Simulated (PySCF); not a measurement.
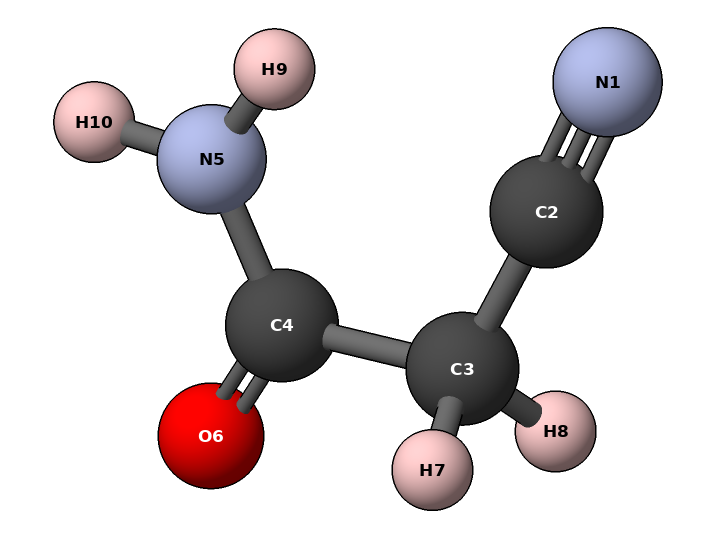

The questions are on isotropic NMR shieldings of the N atoms. Geometry: an image of a reaction path computed with GFN2-xTB, not a minimum. Method: GIAO PBE0/pcSseg-1 NMR shielding, non-relativistic, gas phase (PySCF 2.14.0).

Give the isotropic NMR shieldings of the N atoms atom by atom.

```tsv
atom	σ (ppm)
N1	−41.2
N5	149.8
```

Timing: the PBE0/pcSseg-1 NMR shielding run behind this (10 atoms in its input) took 18 s of wall time on one thread (processor not recorded).
